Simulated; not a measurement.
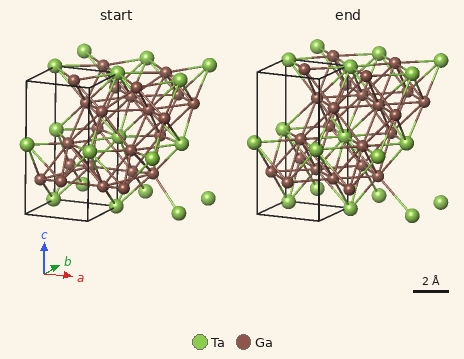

The structure of solid TaGa$_{3}$ (a generated structure, set up in P1) (coarse preliminary run) before (left) and after (right) a relaxation, at one scale.

Style: ball-and-stick. Shown: the cell of the calculation, repeated 2 × 2 × 1 with one cell outlined, from a free direction.

Method: DFT PBE, scalar-relativistic, plane waves, PAW.

The input:
```yaml
crystal:
  lattice:
    - [0.0097164971, 4.0901101466, -0.0400457022]
    - [0.0481507629, -0.0400457022, 4.0316823504]
    - [7.9860507852, 0.0194329942, 0.0963015257]
  atoms:
    - { symbol: Ta, position: [-0.0056294977, -0.0178817741, 0.0022655785] }
    - { symbol: Ta, position: [0.0050501242, 0.0311009772, 0.5195184041] }
    - { symbol: Ga, position: [0.5295984949, 0.0812622142, 0.2656948759] }
    - { symbol: Ga, position: [0.4913200552, -0.0112061292, 0.7535462762] }
    - { symbol: Ga, position: [0.5173475315, 0.5132242915, -0.0263184428] }
    - { symbol: Ga, position: [0.4486387287, 0.4846077115, 0.5013773086] }
    - { symbol: Ga, position: [0.0243169956, 0.4562471865, 0.2115187475] }
    - { symbol: Ga, position: [-0.0106424324, 0.4626455224, 0.772397252] }
basis:
  ecutwfc: 420
kpoints:
  mp_grid: { grid: [6, 6, 4] }
hamiltonian:
  xc: pbe
scf:
  occupations: { method: gaussian, width: 0.2 }
  lower_state_search: "off"
output:
  forces: true
  stress: true
  eigenvalues: true
relax:
  adjacent_minimum: "off"
  f_tol: 0.025
  max_steps: 60
  cell: { stress_tol: 0.25 }
```

Run as
```bash
dft run input.yaml --threads 1 --pin off --max-ram 2560MiB --backend cpu --events-out ev --progress --plain --runs-dir out
```

Q: Describe what moved and what it gained.

A: The run was cut off at its time limit before the relaxation converged, so the last structure is only a point on the way. After 3 geometry steps the energy has fallen by 180 meV per atom. The largest force component goes from 1.6 to 0.16 eV/Å. Pressure: 5.28 GPa at the start and −0.28 GPa at the end. Ga7 moves most relative to the cell: 0.41 Å along [−1 2 2]. Largest moves by element: Ga 0.41 Å, Ta 0.32 Å. The volume changes by +1.0 %, with a 4.090 → 4.018 Å (−1.8 %), b 4.032 → 3.876 Å (−3.9 %), c 7.987 → 8.541 Å (+6.9 %), α 88.6° → 90.5°, β 89.7° → 90.0°, γ 91.1° → 90.2°. Some distances before and after: Ga3–Ga7 3.298 → 2.766 Å, Ga3–Ga7 (another image) 3.266 → 2.758 Å, Ta2–Ga7 3.422 → 2.931 Å, Ga3–Ga6 2.542 → 2.978 Å. The space group stays P1 (No. 1). Cost: 9.6 min on 1 thread of Intel(R) Xeon(R) Processor @ 2.50GHz (Skylake/Cascade Lake), on a shared host, peak memory 0.72 GiB.
